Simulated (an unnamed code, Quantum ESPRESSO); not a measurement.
# Complex bands of SrZrO3, cubic perovskite type, lattice constant set to 4.305 Å, part 4 of 4

Wanted: the complex band structure of SrZrO3, cubic perovskite type, lattice constant set to 4.305 Å, as for a tunnel barrier.

Quantum ESPRESSO 7.5; plane-wave DFT, PBE, SG15 norm-conserving pseudopotentials; cross-check by the unnamed code with PAW datasets.

So far. Step 2 (Self-consistent run): The run needed 11 iterations to bring the estimated error under 1e-09 Ry.

The structure was built from a prototype and need not be the compound's stable phase.

## Step 6: The same in the unnamed code

As a check, the same structure is run in the unnamed code.

Level of this step: plane-wave DFT, PBE, unnamed-code PAW (unnamed code).

input.yaml reads:

```yaml
crystal:
  lattice:
    - [4.305, 0.0, 0.0]
    - [0.0, 4.305, 0.0]
    - [0.0, 0.0, 4.305]
  atoms:
    - { symbol: Sr, position: [0.0, 0.0, 0.0] }
    - { symbol: O, position: [0.5, 0.5, 0.0] }
    - { symbol: Zr, position: [0.5, 0.5, 0.5] }
    - { symbol: O, position: [0.5, 0.0, 0.5] }
    - { symbol: O, position: [0.0, 0.5, 0.5] }
kpoints:
  mp_grid: { grid: [6, 6, 6] }
hamiltonian:
  xc: pbe
scf:
  occupations: { method: fixed }
  convergence: { dr2_threshold: 1.0e-09 }
output:
  transmission:
    leads: [[0, 0]]
    kpoints: [[0, 0], [0.5, 0], [0.5, 0.5], [0.25, 0]]
    e_range: [-1.92, 4.48]
    de: 0.16
```

Launch:

```
$ dft run input.yaml --threads 2 --pin off --max-ram 4096MiB --backend cpu --events-out ev --progress --plain --runs-dir out
```

Numbers of over 12 decimals in the logs are rounded to 6 here.

Output:

```text
Engine: dft, x86_64-unknown-linux-gnu
Pseudopotentials: kind: paw
Pseudopotential: Sr, paw, valence charge 10, recommended cutoff 420 eV (normal), Sr.paw
Pseudopotential: O, paw, valence charge 6, recommended cutoff 420 eV (normal), O.paw
Pseudopotential: Zr, paw, valence charge 12, recommended cutoff 420 eV (normal), Zr.paw
Functional definition: PBE
  parameter kappa = 0.804
  parameter beta = 0.066725
  exchange = pbe_x(kappa = kappa, mu = beta*pi^2/3)
  correlation = pbe_c(beta = beta)
Crystal: 5 atoms, lattice volume = 79.785 Å³
Basis set: ecut = 420 eV, 1551 PW (Γ)
Bands: 25, of which v1, the nominal top of the filled ones, is band 20 counted from 1 (19 counted from 0)
Symmetry: 48 space group operations
Space group: Pm-3m (ITA 221), of the structure as read, at distance tolerance 4.3e-5 Å
k-points: 20 of 216
Non-local potential: Sr, projectors of the file, l = 0: 3, l = 1: 2, l = 2: 2
Non-local potential: O, projectors of the file, l = 0: 2, l = 1: 2, l = 2: 1
Non-local potential: Zr, projectors of the file, l = 0: 3, l = 1: 2, l = 2: 2, l = 3: 2
PAW form: soft (Blöchl's): semilocal exchange-correlation on the pseudo side does not see the compensation charge
PAW one-centre angular grid: Sr, 110 points (default); XC on 64 Gauss nodes
PAW one-centre angular grid: O, 110 points (default); XC on 64 Gauss nodes
PAW one-centre angular grid: Zr, 590 points (default); XC on 64 Gauss nodes
Initial density: superposition of atomic densities (neutral atoms: chi_scale 0, normalization atom), corrected by the library's trained network
Initial wavefunctions: pseudopotential atomic-orbital guess
Functional: x = pbe(κ = 0.804, μ = 0.219515), c = pbe(β = 0.066725)
SCF iter   1: F=—  HF=-9438.873788 eV  |F-HF|=—  |Δ(HF+E_count)|=         —  Δρ=8.63e-4  dr2=6.26e-4  ethr=1.77e-3  ⟨swp⟩=5.2  Hψ=2263  notcnv=0  defer=35
preconditioner: auto → Resta (q_TF=auto, 2.432 Å⁻¹)  ε∞=4.2  [insulator: Δε(μ)=3.080 eV  Ē_g=12.730 eV  n_scr=18 (ndim 8)  ℏωp=22.8 eV  f_vac=0.005  ε∞_Penn≈4.2]
SCF iter   2: F=—  HF=-9438.875379 eV  |F-HF|=—  |Δ(HF+E_count)|=   1.59e-3  Δρ=4.00e-4  dr2=1.02e-4  ethr=1.56e-6  ⟨swp⟩=3.2  Hψ=1253  notcnv=0  defer=56
SCF iter   3: F=—  HF=-9438.875429 eV  |F-HF|=—  |Δ(HF+E_count)|=   5.03e-5  Δρ=1.58e-4  dr2=2.48e-5  ethr=2.56e-7  ⟨swp⟩=2.1  Hψ=680  notcnv=0  defer=52
SCF iter   4: F=—  HF=-9438.875435 eV  |F-HF|=—  |Δ(HF+E_count)|=   5.89e-6  Δρ=1.24e-4  dr2=1.17e-5  ethr=6.19e-8  ⟨swp⟩=2.0  Hψ=734  notcnv=0  defer=46
SCF iter   5: F=—  HF=-9438.875430 eV  |F-HF|=—  |Δ(HF+E_count)|=   4.59e-6  Δρ=3.46e-5  dr2=1.35e-6  ethr=2.93e-8  ⟨swp⟩=2.0  Hψ=700  notcnv=0  defer=36
SCF iter   6: F=—  HF=-9438.875435 eV  |F-HF|=—  |Δ(HF+E_count)|=   5.24e-6  Δρ=5.60e-6  dr2=4.25e-8  ethr=3.37e-9  ⟨swp⟩=2.1  Hψ=739  notcnv=0  defer=27
SCF iter   7: F=—  HF=-9438.875435 eV  |F-HF|=—  |Δ(HF+E_count)|=   1.13e-8  Δρ=1.12e-6  dr2=1.53e-9  ethr=1.06e-10  ⟨swp⟩=2.1  Hψ=774  notcnv=0  defer=27
SCF iter   8: F=-9438.875435 eV  HF=-9438.875435 eV  |F-HF|=6.91e-11  |Δ(HF+E_count)|=  3.86e-10  Δρ=2.63e-7  dr2=1.21e-10  ethr=2.50e-12  ⟨swp⟩=11.2  Hψ=2088  notcnv=0
SCF 1 converged in 8 iterations: F = -9438.875435 eV  dr2 = 1.21e-10
  greatest PAW one-centre occupation: 0.995 electrons in one spin orbital (limit 2), on the Zr atom at site 2 (counted from 0), in its partial waves of l = 0
transmission: 8 of 32 steps passed
transmission: 16 of 32 steps passed
transmission: 24 of 32 steps passed
transmission: 32 of 32 steps passed
SCF converged after 8 iterations
Free energy (F): -9438.875435 eV
Harris-Foulkes:  -9438.875435 eV  (|F-HF|=6.91e-11)
Internal energy: -9438.875435 eV  (E = F + TS)
E sigma→0 (E₀):  -9438.875435 eV
Fermi energy:    7.710886 eV
--- Per-component energies (eV) ---
  E_band       = -229.838703
  E_kinetic    = 1096.439559
  E_local      = -2425.522994  (includes V_loc(G=0)·N_el)
  E_nonlocal   = 420.008862
  E_hartree    = 769.972371
  E_xc         = -557.022232
  E_vxc        = -636.052988  (∫ρ·V_xc dr)
  E_paw        = -6120.102007  (= ΣΔE_a)
  E_vpaw       = -224.663016  (= ΣTr[D̂ρ^β])
  E_aug_tail   = 0.007278  (compensation charges beyond the density's cutoff)
  E_ewald      = -2622.656272
  E_smearing   = -0.000000  (= −TS)
  E_closure    = -0.000000  (closes the sum)
  Σ components = -9438.875435   (vs F -9438.875435, Δ=0.00e0)
--- Band table (eV; the first three rows and the last of 20) ---
  k-point 0: bands = [... 16 lower, 6.8626, 7.3141, 7.3141, 7.3141, 10.8045, 10.8045, 10.8045, 11.5865, ... 1 higher]
  k-point 1: bands = [... 16 lower, 6.6703, 6.7199, 7.2484, 7.2484, 10.8774, 11.3123, 11.3123, 12.1100, ... 1 higher]
  k-point 2: bands = [... 16 lower, 6.2190, 6.4643, 7.1809, 7.1809, 11.0394, 12.3188, 12.3188, 13.1070, ... 1 higher]
  k-point 19: bands = [... 16 lower, 4.6232, 7.7109, 7.7109, 7.7109, 13.4509, 13.4509, 13.4509, 14.0159, ... 1 higher]
--- Transmission ---
  basis      : 161 plane waves across, 8 finite elements along
  points     : 4, as listed
  energies   : 41 from -1.920000 to 4.480000 eV about the Fermi level, 0.160000 eV apart; the leads are filled to 1.546826 eV, and channels, transmission and decay are at 1.600000 eV
  crystal 0  : Sr1O3Zr1, at the sites [0, 0], period 4.3050 Å: whole cells are its period
    offset         : up to 0.0000 Å between an atom of the period and one for which it stands
    channels       : 0.000000e0 a spin
    conductance    : none, the energies end too early or step too widely for 300 K: set another output.transmission.e_range or a lower de, or, where they end at an eighth of basis.ecutwfc, a higher one
    slowest decay  : 0.2724 /Å at (0.0000, 0.0000)
```

It took 34 s on 2 threads of Intel Xeon Platinum 8259CL at 2.50GHz (Skylake/Cascade Lake), shared host; peak memory 0.57 GiB.

Read from the output:

| Item | Value |
| --- | --- |
| free energy | -9438.8754 eV |
| gap by band count | 3.094 eV |
| symmetry operations | 48 |
| slowest decay at the grid energy nearest mid-gap | 0.2724 Å⁻¹ |
| peak of the smallest κ at the zone centre | 0.2782 Å⁻¹ |
| peak of the smallest κ at (1/2, 0) | 0.3171 Å⁻¹ |
| peak of the smallest κ at (1/4, 0) | 0.3080 Å⁻¹ |
| valence top, on the run's zero | 7.711 eV |

K across = (0, 0) in the cell's reciprocal vectors; values within 0.0025 1/Å of each other count once, columns are sorted by size at each energy, a dash where no further value was kept. Im kz of the slowest decaying states against energy, zero at the highest filled level of the SCF mesh:

| energy (eV) | decay 1 (Å⁻¹) | decay 2 (Å⁻¹) | decay 3 (Å⁻¹) |
| --- | --- | --- | --- |
| -1.92 | 0.251 | 0.467 | 0.948 |
| -1.60 | 0.195 | 0.319 | 0.531 |
| -1.12 | 0.339 | 0.900 | 0.993 |
| -0.80 | 0.109 | 0.132 | 0.392 |
| -0.48 | 0.321 | 0.354 | 0.428 |
| 0.00 | 0.155 | 0.284 | 0.426 |
| 0.32 | 0.199 | 0.320 | 0.463 |
| 0.64 | 0.228 | 0.336 | 0.474 |
| 1.12 | 0.256 | 0.338 | 0.472 |
| 1.44 | 0.268 | 0.329 | 0.464 |
| 1.92 | 0.277 | 0.299 | 0.445 |
| 2.24 | 0.267 | 0.278 | 0.428 |
| 2.56 | 0.220 | 0.272 | 0.408 |
| 3.04 | 0.0738 | 0.199 | 0.245 |
| 3.36 | 0.206 | 0.355 | 0.420 |
| 3.68 | 0.135 | 0.330 | 0.335 |
| 4.16 | 0.297 | 0.309 | 0.378 |
| 4.48 | 0.232 | 0.237 | 0.332 |

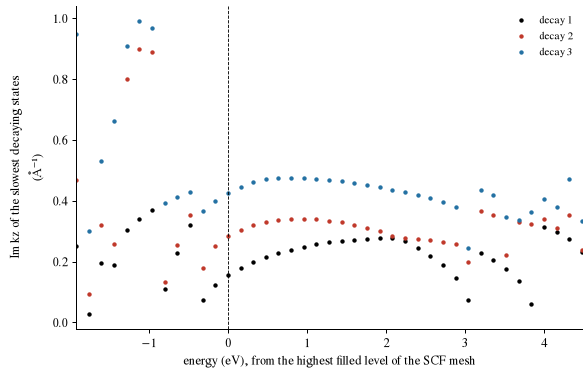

Im kz of the slowest decaying states against energy.

K across = (0, 0) in the cell's reciprocal vectors. Re kz of states that move upwards against energy, zero at the highest filled level of the SCF mesh:

| energy (eV) | channel 1 (Å⁻¹) | channel 2 (Å⁻¹) | channel 3 (Å⁻¹) | channel 4 (Å⁻¹) |
| --- | --- | --- | --- | --- |
| -0.96 | -0.222 | -0.211 | -0.167 | -0.167 |
| 0.00 | - | - | - | - |
| 0.96 | - | - | - | - |
| 1.92 | - | - | - | - |
| 3.04 | - | - | - | - |
| 4.00 | 0.113 | 0.342 | 0.342 | - |

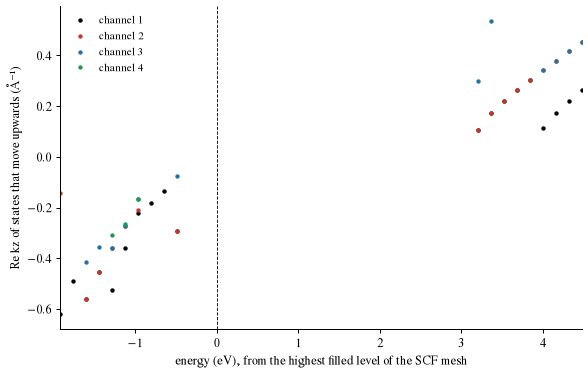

Re kz of states that move upwards, plotted against energy.

K across = (1/2, 0) in the cell's reciprocal vectors; values within 0.0025 1/Å of each other count once, columns are sorted by size at each energy, a dash where no further value was kept. Im kz of the slowest decaying states against energy, zero at the highest filled level of the SCF mesh:

| energy (eV) | decay 1 (Å⁻¹) | decay 2 (Å⁻¹) | decay 3 (Å⁻¹) |
| --- | --- | --- | --- |
| -1.92 | 0.0241 | 0.385 | 0.770 |
| -1.44 | 0.0669 | 0.386 | 0.436 |
| -0.96 | 0.391 | 0.573 | 0.815 |
| -0.48 | 0.0788 | 0.142 | 0.551 |
| 0.00 | 0.148 | 0.193 | 0.310 |
| 0.48 | 0.244 | 0.359 | 0.546 |
| 0.96 | 0.276 | 0.373 | 0.576 |
| 1.60 | 0.303 | 0.361 | 0.585 |
| 2.08 | 0.315 | 0.332 | 0.578 |
| 2.56 | 0.283 | 0.321 | 0.561 |
| 3.04 | 0.199 | 0.322 | 0.535 |
| 3.52 | 0.318 | 0.499 | 0.668 |
| 4.00 | 0.309 | 0.449 | 0.642 |
| 4.48 | 0.295 | 0.377 | 0.573 |

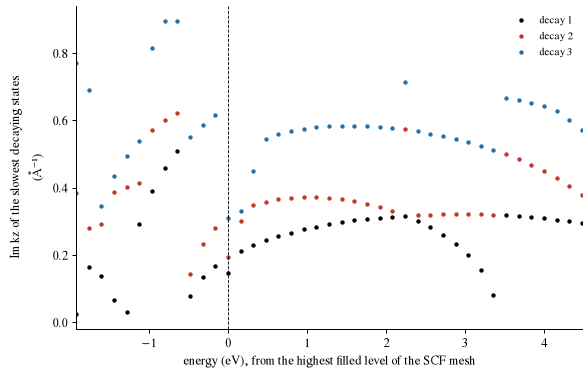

Im kz of the slowest decaying states, plotted against energy.

K across = (1/2, 1/2) in the cell's reciprocal vectors; values within 0.0025 1/Å of each other count once, columns are sorted by size at each energy, a dash where no further value was kept. Im kz of the slowest decaying states against energy, zero at the highest filled level of the SCF mesh:

| energy (eV) | decay 1 (Å⁻¹) | decay 2 (Å⁻¹) | decay 3 (Å⁻¹) |
| --- | --- | --- | --- |
| -1.92 | 0.0959 | 0.535 | 0.971 |
| -1.60 | 0.118 | 0.575 | 0.989 |
| -1.12 | 0.619 | 1.00 | 1.09 |
| -0.80 | 0.109 | 0.642 | 0.985 |
| -0.48 | 0.175 | 0.660 | 0.838 |
| 0.00 | 0.0176 | 0.0620 | 0.233 |
| 0.32 | 0.260 | 0.276 | 0.690 |
| 0.64 | 0.281 | 0.380 | 0.698 |
| 1.12 | 0.304 | 0.481 | 0.704 |
| 1.44 | 0.315 | 0.527 | 0.706 |
| 1.92 | 0.327 | 0.574 | 0.705 |
| 2.24 | 0.333 | 0.591 | 0.702 |
| 2.56 | 0.336 | 0.599 | 0.697 |
| 3.04 | 0.337 | 0.596 | 0.685 |
| 3.36 | 0.335 | 0.585 | 0.675 |
| 3.68 | 0.331 | 0.567 | 0.663 |
| 4.16 | 0.321 | 0.528 | 0.567 |
| 4.48 | 0.312 | 0.472 | 0.494 |

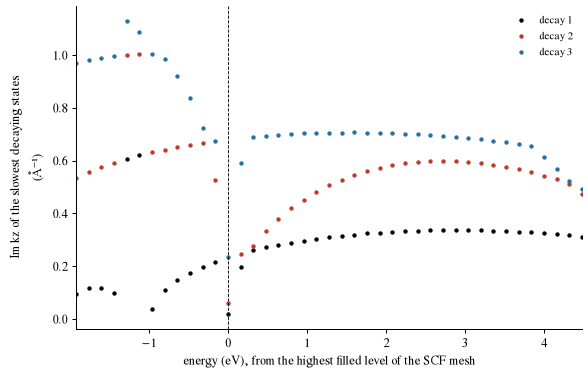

Im kz of the slowest decaying states against energy.

K across = (1/4, 0) in the cell's reciprocal vectors; values within 0.0025 1/Å of each other count once, columns are sorted by size at each energy, a dash where no further value was kept. Im kz of the slowest decaying states against energy, zero at the highest filled level of the SCF mesh:

| energy (eV) | decay 1 (Å⁻¹) | decay 2 (Å⁻¹) | decay 3 (Å⁻¹) |
| --- | --- | --- | --- |
| -1.440 | 0.0821 | 0.457 | 0.662 |
| -0.960 | 0.397 | 0.430 | 0.511 |
| -0.480 | 0.0438 | 0.0842 | 0.350 |
| 0.000 | 0.184 | 0.298 | 0.419 |
| 0.480 | 0.237 | 0.346 | 0.470 |
| 0.960 | 0.270 | 0.358 | 0.490 |
| 1.440 | 0.291 | 0.349 | 0.493 |
| 1.920 | 0.305 | 0.322 | 0.483 |
| 2.560 | 0.251 | 0.314 | 0.450 |
| 3.040 | 0.146 | 0.315 | 0.409 |
| 3.520 | 0.316 | 0.343 | 0.586 |
| 4.000 | 0.204 | 0.311 | 0.341 |

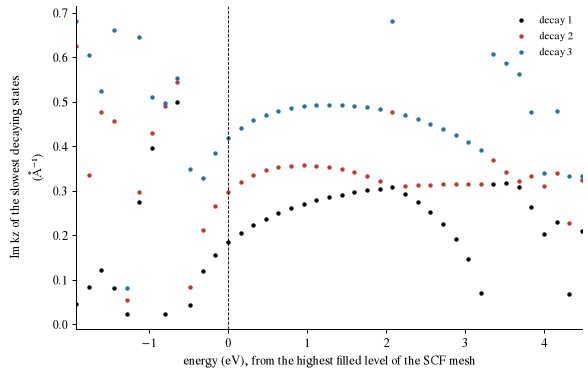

Im kz of the slowest decaying states, plotted against energy.

## Step 7: By hand

T falls as exp(−2κd). With κ = 0.274 1/Å, 10 Å of barrier pass exp(−2 × 0.274 × 10) = 0.0041 of that channel, interfaces aside.

## Step 8: Results

```json
{"gap on the SCF mesh": "3.10 eV", "smallest κ at mid-gap among the four k points, at the zone centre": "0.274 Å⁻¹", "peak of the smallest κ in the stop band at the zone centre": "0.281 Å⁻¹", "peak of the smallest κ in the stop band at (1/2, 0)": "0.319 Å⁻¹", "peak of the smallest κ in the stop band at (1/4, 0)": "0.310 Å⁻¹", "energy of the peak at the zone centre, over the highest filled level": "2.08 eV", "peak at the zone centre by the unnamed code": "0.278 Å⁻¹"}
```

In words: With a gap of 3.10 eV on the mesh, the smallest κ at mid-gap among the four k points, at the zone centre is 0.274 Å⁻¹ (PBE, SG15 norm-conserving). For a barrier with the Fermi level at mid-gap the slowest state found, at the zone centre, loses a factor of ten in probability every 4.2 Å or so. Stop bands away from the zone centre are mostly wider than the gap, so their peaks can lie above the conduction bottom. At the zone centre pwcond's peak is 0.281 and the unnamed code's 0.278 1/Å, 1 % apart. A semilocal gap is too small, often by a third to a half and by more in narrow-gap crystals, so real barriers decay faster. Spin-orbit coupling is left out; depending on the atoms that carry the levels of interest, it can split and shift them by tens to hundreds of meV.

[Logs are printed without paths, hosts, clocks, repeated set-up lines and the standing remarks that a program may print on its own settings, such as how far it seeks lower states.]

[Hosts, paths, dates, database ids (printed as entryN), source tags and the programs' standing remarks are cut or masked in the printed files.]

[Maps of the electrostatic potential energy from the unnamed code leave out the sawtooth potential of an applied field or a dipole correction, so their vacuum need not be flat; planar profiles and work functions include it.]
